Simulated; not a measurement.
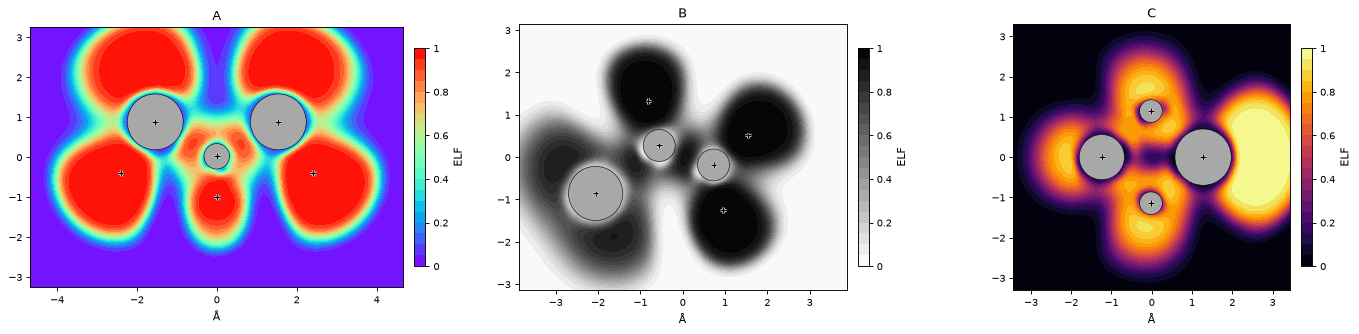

The electron localisation function of 3 systems, each on a plane through atoms (crosses mark nuclei in the plane; grey discs cover the cores).

Level of theory: isolated molecule in a Gaussian basis; Kohn-Sham density functional theory, functional PBE0.

System 1: H3NSi2, the molecular plane. Geometry: B3LYP-D3(BJ)/def2-SVP.

```xyz
6

N    -0.3009    0.1286   -0.7334
Si    0.3924   -1.2070   -1.6569
Si   -1.4046   -0.1553    0.6152
H     1.2019   -0.3068   -2.6108
H    -1.6074    1.3374    0.9413
H    -0.0576    1.0881   -0.9851
```

System 2: C2H4BrCu, the plane of atoms C2, C1 and H8. Geometry: PBE0-D3(BJ)/def2-SVP.

```yaml
atoms:
  - { symbol: C, position_ang: [-0.8159, 0.1338, 0.8379] }
  - { symbol: C, position_ang: [-0.3221, -0.6311, -0.1755] }
  - { symbol: Br, position_ang: [-0.0491, 0.0193, -1.9200] }
  - { symbol: Cu, position_ang: [1.2725, 0.1590, 0.9220] }
  - { symbol: H, position_ang: [2.6220, 0.5559, 1.5203] }
  - { symbol: H, position_ang: [-1.1136, -0.3445, 1.7763] }
  - { symbol: H, position_ang: [-0.2093, -1.7170, -0.1002] }
  - { symbol: H, position_ang: [-1.0983, 1.1802, 0.6892] }
```

System 3: O2SSi, the molecular plane. Geometry: PBE0-D3(BJ)/def2-SVP.

```yaml
atoms:
  - { symbol: O, position_ang: [-0.0095, 0.7261, 1.0183] }
  - { symbol: O, position_ang: [0.5735, -0.1713, -1.0042] }
  - { symbol: S, position_ang: [1.4616, 0.3999, 0.2928] }
  - { symbol: Si, position_ang: [-0.9713, 0.1473, -0.2966] }
```

Which map belongs to which system?

Panel A is system 1, H3NSi2: the plane holds N, Si and H. Si–N (1.77 Å): the ELF peaks at about 0.90 between the atoms, as expected for a polar covalent bond. Panel B is system 2, C2H4BrCu: the plane holds C, Br and H. C–C (1.36 Å): the ELF peaks at about 0.90 between the atoms (localised, covalent bonding). Panel C is system 3, O2SSi: the plane holds O, S and Si. S–O (1.67 Å): the ELF peaks at about 0.80 between the atoms; a polar covalent bond.

Timing: 3 timed runs behind this (inputs of 4 to 8 atoms) took 11 to 26 s of wall time each, on 1 to 2 threads of AMD EPYC (Zen 3). Launch command of the longest: `dft run input.yaml --threads 2 --pin off --max-ram 4350MiB --events-out events.jsonl --progress --plain --runs-dir runs`. The hosts were shared with other jobs. The program was a development build.
